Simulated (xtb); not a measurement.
## Run report: C4H4P (charge −1), energy and gradient calculation

- system: C4H4P, charge −1, multiplicity 3, SMILES C#C[P-]C=C
- method: GFN2-xTB (xtb 6.7.1)

The geometry is that of the parent species in another charge or spin state. The geometry comes from this level: GFN2-xTB.

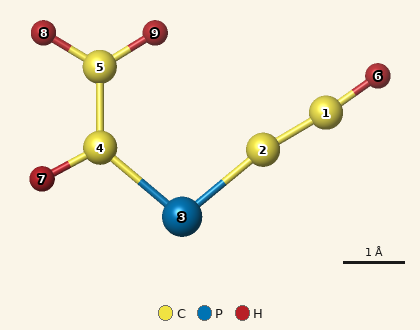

Figure 1. The input geometry (ball-and-stick view, seen on its broad side; atoms are numbered from 1 in the order of the input). Bond lengths as drawn: C–C 1.21 to 1.34 Å, C–H 1.05 to 1.09 Å and C–P 1.74 to 1.77 Å.

## Input (struc.xyz)
```
9

C      1.46274000     1.59307000     1.17917000
C      1.32476000     0.72463000     0.34834000
P      1.39683000    -0.49825000    -0.89090000
C     -0.29772000    -1.00335000    -0.91714000
C     -1.34470000    -0.57474000    -0.19569000
H      1.49719000     2.34109000     1.91961000
H     -0.46374000    -1.78964000    -1.65556000
H     -2.33455000    -0.99313000    -0.33371000
H     -1.24081000     0.20031000     0.54589000
```

Command:
```bash
xtb struc.xyz --chrg -1 -u 2 --grad > xtb.out 2> xtb.err
```

## Output
```
* xtb version 6.7.1
   ID    Z sym.   atoms
    1    6 C      1, 2, 4, 5
    2   15 P      3
    3    1 H      6-9

           -------------------------------------------------
          |                Calculation Setup                |
           -------------------------------------------------

          program call               : xtb struc.xyz --chrg -1 -u 2 --grad
          coordinate file            : struc.xyz
          omp threads                :                     1

           -------------------------------------------------
          |                 G F N 2 - x T B                 |
           -------------------------------------------------

      * Hamiltonian:
        H0-scaling (s, p, d)           1.850000    2.230000    2.230000
        zeta-weighting                 0.500000
      * Dispersion:
        s8                             2.700000
        a1                             0.520000
        a2                             5.000000
        s9                             5.000000
      * Repulsion:
        kExp                           1.500000    1.000000
        rExp                           1.000000
      * Coulomb:
        alpha                          2.000000
        third order                    shell-resolved
        anisotropic                    true
        a3                             3.000000
        a5                             4.000000
        cn-shift                       1.200000
        cn-exp                         4.000000
        max-rad                        5.000000

          ...................................................
          :                      SETUP                      :
          :.................................................:
          :  # basis functions                  30          :
          :  # atomic orbitals                  29          :
          :  # shells                           15          :
          :  # electrons                        26          :
          :  max. iterations                   250          :
          :  Hamiltonian                  GFN2-xTB          :
          :  restarted?                      false          :
          :  GBSA solvation                  false          :
          :  PC potential                    false          :
          :  electronic temp.          300.0000000     K    :
          :  accuracy                    1.0000000          :
          :  -> integral cutoff          0.2500000E+02      :
          :  -> integral neglect         0.1000000E-07      :
          :  -> SCF convergence          0.1000000E-05 Eh   :
          :  -> wf. convergence          0.1000000E-03 e    :
          :  Broyden damping             0.4000000          :
          :  net charge                         -1          :
          :  unpaired electrons                  2          :
          ...................................................

 iter      E             dE          RMSdq      gap      omega  full diag
   1    -13.1950374 -0.131950E+02  0.808E+00    0.14       0.0  T
   2    -13.2548951 -0.598577E-01  0.472E+00    1.08       1.0  T
   3    -13.2359618  0.189333E-01  0.380E+00    0.21       1.0  T
   4    -13.2820288 -0.460671E-01  0.288E+00    0.85       1.0  T
   5    -13.3156782 -0.336494E-01  0.218E+00    0.26       1.0  T
   6    -13.3303067 -0.146285E-01  0.145E+00    0.20       1.0  T
   7    -13.3346398 -0.433306E-02  0.808E-01    0.12       1.0  T
   8    -13.3376368 -0.299703E-02  0.343E-01    0.06       1.0  T
   9    -13.3364652  0.117165E-02  0.574E-01    0.11       1.0  T
  10    -13.3377513 -0.128606E-02  0.170E-01    0.08       1.0  T
  11    -13.3378697 -0.118420E-03  0.423E-02    0.08       1.0  T
  12    -13.3378726 -0.290200E-05  0.352E-02    0.07       1.0  T
  13    -13.3378769 -0.434115E-05  0.166E-02    0.07       2.0  T
  14    -13.3378780 -0.107419E-05  0.548E-03    0.07       6.1  T
  15    -13.3378781 -0.978516E-07  0.387E-03    0.07       8.6  T
  16    -13.3378782 -0.736223E-07  0.284E-04    0.07     117.4  T
  17    -13.3378782 -0.364611E-09  0.125E-04    0.07     266.7  T

   *** convergence criteria satisfied after 17 iterations ***

         #    Occupation            Energy/Eh            Energy/eV
      -------------------------------------------------------------
         1        2.0000           -0.4438235             -12.0771
       ...           ...                  ...                  ...
         8        2.0000           -0.2302050              -6.2642
         9        2.0000           -0.2277800              -6.1982
        10        2.0000           -0.2243434              -6.1047
        11        2.0000           -0.1993665              -5.4250
        12        2.0000           -0.1921740              -5.2293
        13        1.0000           -0.1271340              -3.4595
        14        0.8040           -0.0032471              -0.0884 (HOMO)
        15        0.1960           -0.0005646              -0.0154 (LUMO)
        16                          0.0370360               1.0078
        17                          0.0632771               1.7219
        18                          0.0978483               2.6626
        19                          0.2609660               7.1012
       ...                                ...                  ...
        29                          1.5278860              41.5759
      -------------------------------------------------------------
                  HL-Gap            0.0026825 Eh            0.0730 eV
             Fermi-level           -0.0807799 Eh           -2.1981 eV

 transition dipole moment (au) for excitation:          13          14
     X       Y       Z
  -1.4095  -0.5362  -0.1392  total (au/Debye):    1.515   3.850
 dE (eV)             :    3.371
 oscillator strength :  0.26791E+00

 SCC (total)                   0 d,  0 h,  0 min,  0.005 sec
 SCC setup                      ...        0 min,  0.000 sec (  1.015%)
 Dispersion                     ...        0 min,  0.000 sec (  0.831%)
 classical contributions        ...        0 min,  0.000 sec (  0.101%)
 integral evaluation            ...        0 min,  0.001 sec ( 10.043%)
 iterations                     ...        0 min,  0.003 sec ( 56.707%)
 molecular gradient             ...        0 min,  0.001 sec ( 18.028%)
 printout                       ...        0 min,  0.001 sec ( 13.100%)

         :::::::::::::::::::::::::::::::::::::::::::::::::::::
         ::                     SUMMARY                     ::
         :::::::::::::::::::::::::::::::::::::::::::::::::::::
         :: total energy             -13.075401739591 Eh    ::
         :: gradient norm              0.118914536711 Eh/a0 ::
         :: HOMO-LUMO gap              0.072993534901 eV    ::
         ::.................................................::
         :: SCC energy               -13.337875305942 Eh    ::
         :: -> isotropic ES            0.105828565740 Eh    ::
         :: -> anisotropic ES          0.017139308754 Eh    ::
         :: -> anisotropic XC          0.011069291462 Eh    ::
         :: -> dispersion             -0.007003516358 Eh    ::
         :: repulsion energy           0.262473566351 Eh    ::
         :: add. restraining           0.000000000000 Eh    ::
         :: total charge              -1.000000000000 e     ::
         :::::::::::::::::::::::::::::::::::::::::::::::::::::

           -------------------------------------------------
          |                Property Printout                |
           -------------------------------------------------

    * Orbital Energies and Occupations

         #    Occupation            Energy/Eh            Energy/eV
      -------------------------------------------------------------
         1        2.0000           -0.4438235             -12.0771
         2        2.0000           -0.3988017             -10.8519
         3        2.0000           -0.3885656             -10.5734
         4        2.0000           -0.3421508              -9.3104
         5        2.0000           -0.3260694              -8.8728
         6        2.0000           -0.2949017              -8.0247
         7        2.0000           -0.2655349              -7.2256
         8        2.0000           -0.2302050              -6.2642
         9        2.0000           -0.2277800              -6.1982
        10        2.0000           -0.2243434              -6.1047
        11        2.0000           -0.1993665              -5.4250
        12        2.0000           -0.1921740              -5.2293
        13        1.0000           -0.1271340              -3.4595
        14        0.8040           -0.0032471              -0.0884 (HOMO)
        15        0.1960           -0.0005646              -0.0154 (LUMO)
        16                          0.0370360               1.0078
        17                          0.0632771               1.7219
        18                          0.0978483               2.6626
        19                          0.2609660               7.1012
        20                          0.2943403               8.0094
        21                          0.3195402               8.6951
        22                          0.3279879               8.9250
        23                          0.3490257               9.4975
        24                          0.3867818              10.5249
        25                          0.5339126              14.5285
       ...                                ...                  ...
        29                          1.5278860              41.5759
      -------------------------------------------------------------
                  HL-Gap            0.0026825 Eh            0.0730 eV
             Fermi-level           -0.0807799 Eh           -2.1981 eV

     #   Z          covCN         q      C6AA      α(0)
     1   6          1.927    -0.183    36.388     9.742
     2   6          1.909    -0.024    31.738     9.098
     3  15          1.932    -0.425   202.303    26.870
     4   6          2.833    -0.051    29.258     8.864
     5   6          2.887    -0.139    31.548     9.209
     6   1          0.928    -0.015     3.339     2.857
     7   1          0.927    -0.063     4.420     3.287
     8   1          0.925    -0.064     4.452     3.300
     9   1          0.926    -0.036     3.764     3.034

 Mol. C6AA /au·bohr⁶  :       2004.161784
 Mol. C8AA /au·bohr⁸  :      64947.742451
 Mol. α(0) /au        :         76.261086

Wiberg/Mayer (AO) data.
largest (>0.10) Wiberg bond orders for each atom

 ---------------------------------------------------------------------------
     #   Z sym  total        # sym  WBO       # sym  WBO       # sym  WBO
 ---------------------------------------------------------------------------
     1   6      3.783 --     2      2.549     6      0.974     3      0.169
     2   6      3.860 --     1      2.549     3      1.231
     3  15      2.868 --     4      1.261     2      1.231     1      0.169
                             5      0.154
     4   6      3.729 --     5      1.418     3      1.261     7      0.954
     5   6      3.584 --     4      1.418     9      0.978     8      0.974
                             3      0.154
     6   1      0.999 --     1      0.974
     7   1      0.995 --     4      0.954
     8   1      0.995 --     5      0.974
     9   1      0.999 --     5      0.978
 ---------------------------------------------------------------------------

Topologies differ in total number of bonds
Writing topology from bond orders to xtbtopo.mol

molecular dipole:
                 x           y           z       tot (Debye)
 q only:       -0.929       0.314       0.575
   full:       -1.258       0.402       0.757       3.868
molecular quadrupole (traceless):
                xx          xy          yy          xz          yz          zz
 q only:       -3.607      -2.796       1.428       0.179      -4.726       2.180
  q+dip:       -6.007      -1.273       3.040       1.593      -0.750       2.967
   full:       -5.484      -1.475       2.771       1.743      -2.762       2.713

           -------------------------------------------------
          | TOTAL ENERGY              -13.075401739591 Eh   |
          | GRADIENT NORM               0.118914536711 Eh/α |
          | HOMO-LUMO GAP               0.072993534901 eV   |
           -------------------------------------------------

------------------------------------------------------------------------
------------------------------------------------------------------------
 total:
 *  cpu-time:     0 d,  0 h,  0 min,  0.011 sec
 * ratio c/w:     0.999 speedup
 SCF:
 *  cpu-time:     0 d,  0 h,  0 min,  0.005 sec
 * ratio c/w:     1.000 speedup
```

## Standard error
```
normal termination of xtb
```

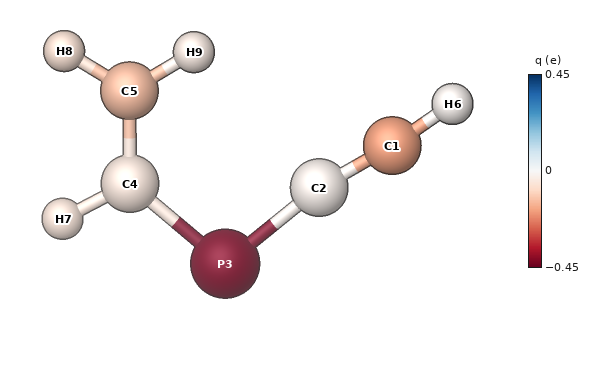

Figure 2. Mulliken charges, as the colour of each atom (ball-and-stick view, seen at a tilt; atoms are numbered from 1 in the order of the input). By element: C −0.18 to −0.02, P −0.43 and H −0.06 to −0.02 e.

## Summary

- outcome: converged
- electrons treated: 26
- total energy: −13.075402 hartree
- dispersion energy: −0.007004 hartree
- basis functions: 30
- largest force: 3.720 eV/Å
- hardware: 1 thread of Arm Neoverse V2, 128 GiB of memory available, shared host
- peak memory: 0.071 GiB
